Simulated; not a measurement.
# Run report: C$_{22}$H$_{14}$S (charge +1), geometry relaxation (part 4 of 4)

The same run, continued: C$_{22}$H$_{14}$S, charge +1, multiplicity 2; UKS r2SCAN-D4/def2-SVP. The geometry: r2SCAN-D4/def2-SVP start.

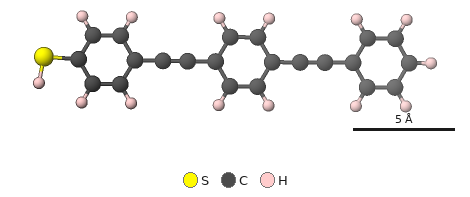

**Figure 1.** The geometry at step 22 of the log (ball-and-stick view, seen on its broad side).

### Trajectory as extended XYZ, continued
```
37
Properties=species:S:1:pos:R:3:forces:R:3 step=19 energy=-33834.07026
S     9.6792    0.5992    0.3658    0.0063   0.0105  -0.0670
C     7.9500    0.4821    0.2193   -0.0259   0.0509   0.0347
C     7.2621    0.6475   -1.0088    0.0033  -0.0264   0.0384
C     5.8849    0.5405   -1.0508   -0.0113  -0.0091   0.0286
C     5.1406    0.2821    0.1366    0.0112  -0.0079  -0.0075
C     3.7446    0.1874    0.0954    0.0571   0.0059   0.0040
C     2.5132    0.1088    0.0646   -0.0392  -0.0030  -0.0004
C     1.1175    0.0253    0.0351   -0.0023  -0.0039  -0.0004
C     0.3699    0.0179    1.2491    0.0005  -0.0006  -0.0033
C    -1.0068   -0.0457    1.2209   -0.0010  -0.0025   0.0007
C    -1.7017   -0.1317   -0.0208    0.0032   0.0087   0.0007
C    -3.0994   -0.2038   -0.0480    0.0231  -0.0013   0.0000
C    -4.3309   -0.2654   -0.0702   -0.0530   0.0015  -0.0026
C    -5.7357   -0.3345   -0.0944   -0.0079  -0.0312   0.0235
C    -6.4854   -0.0316    1.0767   -0.0043   0.0170  -0.0790
C    -7.8730   -0.0942    1.0427   -0.0278   0.0104  -0.0514
C    -8.5304   -0.4737   -0.1406    0.0308  -0.0145   0.0110
C    -7.7996   -0.7876   -1.2995   -0.0346  -0.0051   0.0341
C    -6.4122   -0.7138   -1.2869   -0.0091   0.0161   0.0555
C    -0.9529   -0.1395   -1.2339   -0.0006  -0.0019   0.0004
C     0.4225   -0.0507   -1.2074    0.0008   0.0049   0.0036
C     5.8417    0.1247    1.3676    0.0019   0.0099  -0.0386
C     7.2188    0.2180    1.4072    0.0176  -0.0160  -0.0521
H     9.9387    0.8810   -0.9342   -0.0105  -0.0245   0.0607
H     7.8160    0.8592   -1.9284   -0.0022  -0.0182   0.0385
H     5.3560    0.6637   -2.0003    0.0060  -0.0072   0.0525
H     0.9025    0.0731    2.2013   -0.0002   0.0022  -0.0019
H    -1.5808   -0.0392    2.1503   -0.0003  -0.0013  -0.0016
H    -5.9618    0.2656    1.9897    0.0067  -0.0300  -0.0439
H    -8.4508    0.1598    1.9389    0.0350  -0.0573  -0.0962
H    -9.6226   -0.5292   -0.1582    0.0028   0.0074  -0.0028
H    -8.3195   -1.0946   -2.2147    0.0314   0.0537   0.1084
H    -5.8317   -0.9570   -2.1813    0.0023   0.0291   0.0429
H    -1.4855   -0.2062   -2.1852   -0.0008  -0.0013   0.0005
H     0.9951   -0.0446   -2.1377    0.0005  -0.0009   0.0014
H     5.2802   -0.0800    2.2830   -0.0007   0.0195  -0.0362
H     7.7474    0.0870    2.3572   -0.0088   0.0163  -0.0552
37
Properties=species:S:1:pos:R:3:forces:R:3 step=20 energy=-33834.07504
S     9.6796    0.6124    0.3640    0.0064   0.0299  -0.1410
C     7.9497    0.4985    0.2204   -0.0647  -0.0602  -0.0142
C     7.2674    0.5697   -1.0226    0.0655   0.0085   0.0773
C     5.8903    0.4629   -1.0627   -0.0607  -0.0021   0.0586
C     5.1403    0.2888    0.1387    0.0615   0.0069   0.0035
C     3.7447    0.1929    0.0983    0.0284   0.0047   0.0034
C     2.5130    0.1131    0.0677   -0.0130  -0.0011   0.0002
C     1.1175    0.0283    0.0378   -0.0015   0.0024  -0.0009
C     0.3687    0.0280    1.2512    0.0019   0.0058  -0.0022
C    -1.0077   -0.0404    1.2226   -0.0022  -0.0007  -0.0009
C    -1.7020   -0.1304   -0.0194    0.0022  -0.0100   0.0006
C    -3.0994   -0.2058   -0.0470    0.0010   0.0003  -0.0001
C    -4.3311   -0.2700   -0.0694   -0.0260  -0.0059   0.0000
C    -5.7352   -0.3416   -0.0937   -0.0854   0.0302  -0.0165
C    -6.4824   -0.1260    1.1011    0.0904  -0.0256  -0.0840
C    -7.8694   -0.1895    1.0671   -0.1375  -0.0463  -0.0405
C    -8.5314   -0.4782   -0.1419    0.1238   0.0215  -0.0013
C    -7.8035   -0.6958   -1.3276   -0.1378   0.0212   0.0382
C    -6.4166   -0.6218   -1.3143    0.0879  -0.0025   0.0996
C    -0.9522   -0.1428   -1.2319   -0.0027   0.0084   0.0016
C     0.4233   -0.0556   -1.2048    0.0030  -0.0079   0.0031
C     5.8366    0.2178    1.3830   -0.0638   0.0035  -0.0671
C     7.2132    0.3133    1.4218    0.0726   0.0416  -0.0557
H     9.9459    0.7841   -0.9568   -0.0247  -0.0209   0.1386
H     7.8265    0.7097   -1.9553   -0.0319  -0.0139   0.1093
H     5.3650    0.5215   -2.0221    0.0257  -0.0206   0.1031
H     0.9006    0.0912    2.2033   -0.0015  -0.0025  -0.0019
H    -1.5823   -0.0325    2.1515    0.0006   0.0014  -0.0007
H    -5.9545    0.0938    2.0364   -0.0328  -0.0329  -0.1309
H    -8.4453   -0.0204    1.9880    0.0838  -0.0320  -0.2031
H    -9.6237   -0.5304   -0.1608    0.0028  -0.0070   0.0012
H    -8.3281   -0.9207   -2.2671    0.0728   0.0497   0.2044
H    -5.8381   -0.7863   -2.2310   -0.0406   0.0300   0.1322
H    -1.4842   -0.2145   -2.1832    0.0003   0.0011   0.0001
H     0.9968   -0.0564   -2.1346   -0.0010   0.0009   0.0015
H     5.2701    0.0822    2.3105    0.0281   0.0095  -0.1012
H     7.7379    0.2507    2.3829   -0.0308   0.0149  -0.1144
37
Properties=species:S:1:pos:R:3:forces:R:3 step=21 energy=-33834.08317
S     9.6782    0.6176    0.3636    0.0122   0.0048  -0.0906
C     7.9493    0.4926    0.2192   -0.0060   0.0403   0.0073
C     7.2677    0.5550   -1.0212    0.0151  -0.0132   0.0055
C     5.8906    0.4497   -1.0610   -0.0127  -0.0055  -0.0012
C     5.1399    0.2900    0.1389    0.0131  -0.0014  -0.0010
C     3.7446    0.1941    0.0987   -0.0078   0.0006   0.0018
C     2.5128    0.1141    0.0681   -0.0009  -0.0003   0.0007
C     1.1173    0.0290    0.0381    0.0033  -0.0019  -0.0003
C     0.3683    0.0304    1.2514   -0.0023   0.0029   0.0008
C    -1.0081   -0.0386    1.2226    0.0023  -0.0069   0.0023
C    -1.7021   -0.1315   -0.0192   -0.0039   0.0105  -0.0002
C    -3.0996   -0.2053   -0.0471    0.0012  -0.0025   0.0001
C    -4.3314   -0.2678   -0.0699    0.0092   0.0039  -0.0004
C    -5.7352   -0.3376   -0.0945   -0.0159  -0.0288   0.0059
C    -6.4810   -0.1446    1.1006    0.0177   0.0127  -0.0062
C    -7.8680   -0.2108    1.0670   -0.0192   0.0118  -0.0088
C    -8.5302   -0.4771   -0.1424    0.0065  -0.0117   0.0027
C    -7.8037   -0.6770   -1.3274   -0.0191  -0.0050   0.0055
C    -6.4166   -0.6063   -1.3132    0.0170   0.0188   0.0004
C    -0.9522   -0.1439   -1.2316    0.0019  -0.0001  -0.0020
C     0.4233   -0.0572   -1.2043   -0.0014  -0.0012  -0.0011
C     5.8351    0.2336    1.3813   -0.0119  -0.0039  -0.0020
C     7.2117    0.3294    1.4200    0.0163  -0.0127  -0.0088
H     9.9457    0.7732   -0.9568   -0.0164  -0.0161   0.0879
H     7.8274    0.6862   -1.9527   -0.0126  -0.0131   0.0468
H     5.3661    0.4945   -2.0197    0.0091  -0.0010   0.0467
H     0.9000    0.0940    2.2035   -0.0010   0.0026  -0.0009
H    -1.5829   -0.0284    2.1514    0.0005  -0.0018  -0.0002
H    -5.9526    0.0629    2.0361   -0.0138  -0.0176  -0.0605
H    -8.4424   -0.0512    1.9853    0.0201  -0.0258  -0.0610
H    -9.6224   -0.5322   -0.1609    0.0017   0.0054  -0.0013
H    -8.3277   -0.8895   -2.2649    0.0157   0.0192   0.0636
H    -5.8386   -0.7594   -2.2296   -0.0172   0.0157   0.0600
H    -1.4841   -0.2160   -2.1830    0.0005   0.0002   0.0004
H     0.9969   -0.0582   -2.1340   -0.0006  -0.0007   0.0008
H     5.2681    0.1070    2.3079    0.0108   0.0142  -0.0447
H     7.7358    0.2794    2.3800   -0.0114   0.0075  -0.0480
37
Properties=species:S:1:pos:R:3:forces:R:3 step=22 energy=-33834.08663
S     9.6783    0.6214    0.3615    0.0027   0.0092  -0.0209
C     7.9490    0.5014    0.2187    0.0126  -0.0394  -0.0002
C     7.2693    0.5255   -1.0230   -0.0085   0.0069  -0.0039
C     5.8922    0.4205   -1.0620    0.0064   0.0058  -0.0050
C     5.1395    0.2930    0.1394   -0.0050  -0.0029  -0.0035
C     3.7440    0.1969    0.0998    0.0156   0.0031   0.0018
C     2.5124    0.1166    0.0694   -0.0139  -0.0004   0.0003
C     1.1171    0.0311    0.0394   -0.0003   0.0010  -0.0003
C     0.3678    0.0347    1.2525   -0.0003  -0.0005  -0.0002
C    -1.0083   -0.0376    1.2237    0.0000   0.0063   0.0006
C    -1.7021   -0.1291   -0.0184    0.0004  -0.0140   0.0007
C    -3.0993   -0.2055   -0.0464    0.0100   0.0020   0.0002
C    -4.3308   -0.2704   -0.0692   -0.0128  -0.0045   0.0009
C    -5.7347   -0.3427   -0.0939    0.0055   0.0323  -0.0065
C    -6.4799   -0.1807    1.1047   -0.0117  -0.0091   0.0042
C    -7.8668   -0.2468    1.0708    0.0224  -0.0129  -0.0064
C    -8.5306   -0.4802   -0.1431   -0.0140   0.0104  -0.0028
C    -7.8049   -0.6426   -1.3330    0.0212   0.0059   0.0097
C    -6.4180   -0.5703   -1.3184   -0.0106  -0.0251   0.0020
C    -0.9520   -0.1427   -1.2307   -0.0001   0.0053  -0.0010
C     0.4235   -0.0578   -1.2031    0.0000   0.0003  -0.0001
C     5.8333    0.2676    1.3824    0.0075   0.0092   0.0086
C     7.2099    0.3651    1.4205   -0.0105   0.0185   0.0015
H     9.9482    0.7333   -0.9601   -0.0049  -0.0029   0.0208
H     7.8308    0.6276   -1.9556    0.0004   0.0002   0.0061
H     5.3686    0.4419   -2.0207   -0.0012  -0.0080   0.0047
H     0.8992    0.1011    2.2046    0.0002  -0.0008  -0.0001
H    -1.5832   -0.0288    2.1525   -0.0003   0.0003  -0.0002
H    -5.9503   -0.0003    2.0432    0.0033  -0.0067  -0.0039
H    -8.4399   -0.1193    1.9925   -0.0089   0.0020   0.0039
H    -9.6227   -0.5334   -0.1625    0.0010  -0.0055   0.0009
H    -8.3300   -0.8263   -2.2736   -0.0096   0.0060  -0.0068
H    -5.8407   -0.6948   -2.2377    0.0026   0.0066   0.0041
H    -1.4836   -0.2158   -2.1821   -0.0003   0.0015   0.0003
H     0.9973   -0.0609   -2.1326    0.0004  -0.0017   0.0004
H     5.2646    0.1681    2.3099   -0.0007  -0.0029  -0.0061
H     7.7328    0.3401    2.3807    0.0013   0.0044  -0.0039
37
Properties=species:S:1:pos:R:3:forces:R:3 step=24 energy=-33834.09060
S     9.6784    0.6287    0.3554    0.0042   0.0033  -0.0214
C     7.9495    0.5042    0.2155   -0.0213  -0.0219   0.0032
C     7.2739    0.4401   -1.0280    0.0168   0.0064   0.0152
C     5.8965    0.3404   -1.0644   -0.0187   0.0019   0.0144
C     5.1390    0.3023    0.1411    0.0157  -0.0006  -0.0019
C     3.7436    0.2064    0.1034    0.0067   0.0023   0.0001
C     2.5118    0.1254    0.0736   -0.0002   0.0011   0.0007
C     1.1167    0.0385    0.0432   -0.0002   0.0003  -0.0003
C     0.3664    0.0461    1.2558   -0.0003   0.0007  -0.0009
C    -1.0094   -0.0327    1.2265    0.0004   0.0024  -0.0012
C    -1.7024   -0.1265   -0.0160    0.0002  -0.0081   0.0004
C    -3.0993   -0.2049   -0.0449   -0.0001   0.0013   0.0004
C    -4.3309   -0.2710   -0.0686   -0.0083  -0.0020   0.0008
C    -5.7346   -0.3445   -0.0946   -0.0199   0.0152  -0.0009
C    -6.4765   -0.2819    1.1164    0.0216  -0.0065  -0.0143
C    -7.8630   -0.3518    1.0819   -0.0171  -0.0103  -0.0317
C    -8.5307   -0.4861   -0.1459    0.0305   0.0073  -0.0017
C    -7.8082   -0.5487   -1.3484   -0.0204   0.0039   0.0327
C    -6.4215   -0.4772   -1.3320    0.0207  -0.0085   0.0158
C    -0.9515   -0.1391   -1.2280    0.0000   0.0041   0.0007
C     0.4241   -0.0563   -1.1995    0.0001  -0.0011   0.0008
C     5.8286    0.3654    1.3861   -0.0165   0.0010  -0.0129
C     7.2050    0.4625    1.4221    0.0178   0.0109  -0.0185
H     9.9532    0.6355   -0.9698   -0.0034  -0.0001   0.0206
H     7.8399    0.4700   -1.9636   -0.0081  -0.0001   0.0194
H     5.3757    0.2928   -2.0241    0.0060  -0.0030   0.0171
H     0.8969    0.1179    2.2080    0.0004  -0.0013   0.0001
H    -1.5847   -0.0247    2.1549   -0.0005   0.0009   0.0000
H    -5.9433   -0.1778    2.0649   -0.0063  -0.0035  -0.0193
H    -8.4340   -0.3035    2.0132    0.0042   0.0011  -0.0156
H    -9.6227   -0.5409   -0.1661   -0.0011  -0.0030   0.0003
H    -8.3370   -0.6534   -2.2997    0.0031   0.0032   0.0140
H    -5.8461   -0.5243   -2.2602   -0.0082   0.0025   0.0194
H    -1.4825   -0.2128   -2.1797   -0.0004   0.0004   0.0000
H     0.9987   -0.0632   -2.1285    0.0004   0.0000   0.0001
H     5.2555    0.3357    2.3162    0.0079  -0.0010  -0.0178
H     7.7248    0.5092    2.3837   -0.0057   0.0007  -0.0179
37
Properties=species:S:1:pos:R:3:forces:R:3 step=25 energy=-33834.09111
S     9.6783    0.6279    0.3536    0.0052   0.0007  -0.0078
C     7.9494    0.5028    0.2146   -0.0038  -0.0057  -0.0017
C     7.2744    0.4233   -1.0276    0.0020   0.0004   0.0014
C     5.8968    0.3255   -1.0634   -0.0020  -0.0007   0.0015
C     5.1389    0.3042    0.1414    0.0026   0.0019  -0.0007
C     3.7434    0.2091    0.1042    0.0021   0.0011   0.0000
C     2.5116    0.1283    0.0747   -0.0030   0.0007   0.0006
C     1.1165    0.0414    0.0443    0.0001  -0.0014  -0.0002
C     0.3661    0.0486    1.2568   -0.0004  -0.0002   0.0000
C    -1.0095   -0.0316    1.2274    0.0007  -0.0010   0.0001
C    -1.7025   -0.1258   -0.0152   -0.0009   0.0046  -0.0004
C    -3.0994   -0.2042   -0.0442    0.0024  -0.0003   0.0005
C    -4.3309   -0.2703   -0.0682   -0.0018   0.0004   0.0005
C    -5.7345   -0.3439   -0.0947   -0.0026  -0.0012  -0.0023
C    -6.4757   -0.3008    1.1166    0.0014   0.0003   0.0011
C    -7.8622   -0.3719    1.0817    0.0000  -0.0061  -0.0013
C    -8.5302   -0.4881   -0.1469   -0.0013   0.0008  -0.0014
C    -7.8084   -0.5327   -1.3495   -0.0004   0.0045   0.0030
C    -6.4217   -0.4609   -1.3327    0.0017   0.0002   0.0009
C    -0.9516   -0.1360   -1.2271    0.0007  -0.0031   0.0001
C     0.4240   -0.0536   -1.1985   -0.0004   0.0001  -0.0001
C     5.8277    0.3841    1.3851   -0.0027  -0.0005   0.0003
C     7.2043    0.4805    1.4204    0.0019   0.0029  -0.0015
H     9.9541    0.6150   -0.9709   -0.0020  -0.0002   0.0083
H     7.8408    0.4391   -1.9626   -0.0018   0.0003   0.0030
H     5.3766    0.2647   -2.0222    0.0010  -0.0010   0.0016
H     0.8965    0.1203    2.2090    0.0001   0.0007   0.0000
H    -1.5850   -0.0241    2.1558   -0.0001  -0.0006   0.0000
H    -5.9423   -0.2108    2.0659   -0.0005  -0.0002  -0.0017
H    -8.4329   -0.3384    2.0134    0.0012   0.0015  -0.0033
H    -9.6221   -0.5441   -0.1674    0.0002  -0.0004   0.0003
H    -8.3377   -0.6229   -2.3016    0.0008  -0.0013   0.0018
H    -5.8468   -0.4939   -2.2613   -0.0011   0.0005   0.0021
H    -1.4826   -0.2090   -2.1789   -0.0002   0.0005   0.0001
H     0.9987   -0.0602   -2.1274    0.0001   0.0011   0.0000
H     5.2542    0.3680    2.3147    0.0018  -0.0001  -0.0028
H     7.7235    0.5405    2.3810   -0.0011   0.0010  -0.0019
37
Properties=species:S:1:pos:R:3:forces:R:3 step=26 energy=-33834.09126
S     9.6787    0.6263    0.3515    0.0036  -0.0008  -0.0058
C     7.9496    0.5013    0.2135   -0.0046   0.0035   0.0006
C     7.2752    0.4047   -1.0277    0.0025  -0.0007   0.0009
C     5.8974    0.3092   -1.0629   -0.0033   0.0006   0.0011
C     5.1388    0.3071    0.1417    0.0019  -0.0034  -0.0006
C     3.7432    0.2126    0.1052    0.0003   0.0014  -0.0003
C     2.5114    0.1319    0.0759    0.0000   0.0012   0.0005
C     1.1163    0.0446    0.0455    0.0000  -0.0003  -0.0002
C     0.3658    0.0517    1.2579    0.0000   0.0005   0.0000
C    -1.0098   -0.0299    1.2284   -0.0001   0.0019  -0.0001
C    -1.7027   -0.1229   -0.0142    0.0002  -0.0064   0.0001
C    -3.0995   -0.2026   -0.0434    0.0004   0.0017   0.0004
C    -4.3310   -0.2699   -0.0678   -0.0010   0.0001   0.0004
C    -5.7346   -0.3449   -0.0947   -0.0016   0.0014  -0.0005
C    -6.4752   -0.3216    1.1175    0.0027  -0.0015  -0.0003
C    -7.8615   -0.3946    1.0821   -0.0024   0.0031  -0.0023
C    -8.5301   -0.4910   -0.1480    0.0019  -0.0005  -0.0007
C    -7.8088   -0.5150   -1.3515   -0.0031  -0.0026   0.0023
C    -6.4221   -0.4429   -1.3342    0.0026  -0.0001   0.0008
C    -0.9517   -0.1329   -1.2261   -0.0002   0.0033  -0.0002
C     0.4239   -0.0506   -1.1973    0.0001  -0.0001  -0.0001
C     5.8271    0.4041    1.3845   -0.0023   0.0005  -0.0007
C     7.2038    0.4994    1.4191    0.0034  -0.0014  -0.0013
H     9.9550    0.5923   -0.9724   -0.0013  -0.0003   0.0062
H     7.8421    0.4057   -1.9627   -0.0021  -0.0010   0.0041
H     5.3776    0.2347   -2.0210    0.0016   0.0008   0.0039
H     0.8961    0.1238    2.2102    0.0001  -0.0007   0.0000
H    -1.5853   -0.0237    2.1568   -0.0001   0.0005  -0.0001
H    -5.9415   -0.2458    2.0679   -0.0016  -0.0006  -0.0046
H    -8.4320   -0.3759    2.0144    0.0023  -0.0016  -0.0049
H    -9.6219   -0.5480   -0.1688    0.0000  -0.0002   0.0000
H    -8.3384   -0.5910   -2.3048    0.0020   0.0017   0.0046
H    -5.8476   -0.4604   -2.2636   -0.0022   0.0001   0.0048
H    -1.4826   -0.2053   -2.1780   -0.0001   0.0001   0.0001
H     0.9987   -0.0567   -2.1262    0.0001  -0.0006   0.0001
H     5.2531    0.4026    2.3141    0.0021   0.0009  -0.0041
H     7.7225    0.5738    2.3791   -0.0016  -0.0006  -0.0043
```

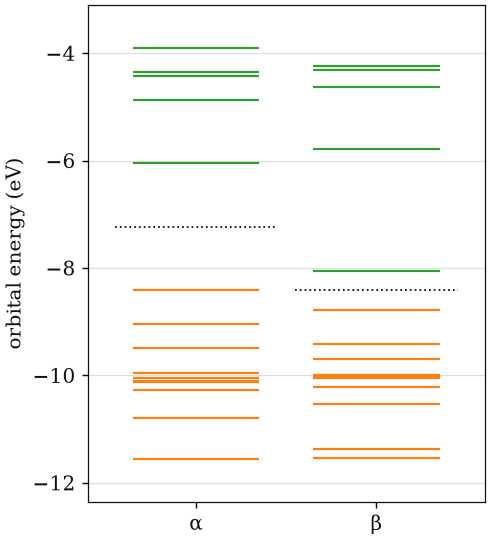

**Figure 2.** Orbital energies near the frontier for α and β spins; the dotted line parts filled from empty levels, and levels within 0.02 eV of each other stand side by side. α: highest filled −8.42 eV, lowest empty −6.04 eV, 2.38 eV apart; β: highest filled −8.78 eV, lowest empty −8.05 eV, 0.73 eV apart.

### Summary

```json
{"quantity": "outcome", "value": "converged"}
{"quantity": "total energy", "value": "−33834.0913 eV"}
{"quantity": "mean-field energy", "value": "−33833.7357 eV"}
{"quantity": "dispersion energy", "value": "−0.3556 eV"}
{"quantity": "⟨S²⟩", "value": "0.758"}
{"quantity": "HOMO (either spin)", "value": "−8.42 eV"}
{"quantity": "LUMO (either spin)", "value": "−8.05 eV"}
{"quantity": "largest force (length of the vector) at the end", "value": "0.007 eV/Å"}
{"quantity": "wall time", "value": "3.3 min (CPU time 3.7 min)"}
{"quantity": "peak memory", "value": "1.1 GiB"}
```

Hardware: one NVIDIA H100 GPU, with 2 threads of AMD EPYC 7R13. The host and GPU were shared, and the program was a development build.
